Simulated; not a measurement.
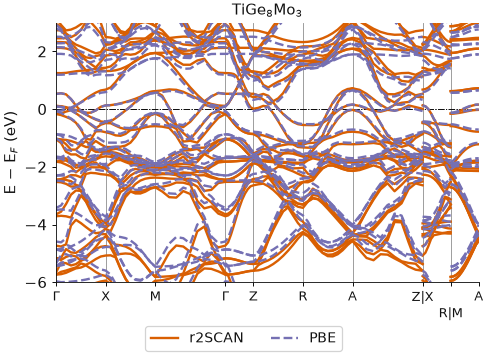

Band structures of TiGe8Mo3, space group P4/mmm, 12 atoms in the cell, by two methods on the same cell. Each is counted from its own Fermi level.

> What changes from one method to the other?

Both give a metal. The 8 bands that come within 1 eV of the Fermi level differ by 0.08 eV on average and by 0.21 eV at most (at Γ).

Settings. r2SCAN: DFT r2SCAN, scalar-relativistic, plane waves, PAW, no spin polarisation, 8×8×6 k mesh, 500 eV cutoff, Gaussian smearing of 0.1 eV. PBE: DFT PBE, scalar-relativistic, plane waves, PAW, no spin polarisation, 8×8×6 k mesh, 420 eV cutoff, Gaussian smearing of 0.1 eV.

The structure is an invented one, so it need not be a known or stable phase.

Wall-clock times with 12 atoms in the input: PBE single point, 91 s; r2SCAN single point, 2.6 min. They ran on 4 threads of Arm Neoverse V1. This isn't a like-for-like benchmark. The hosts were shared, so the times are rough. The program was a development build.
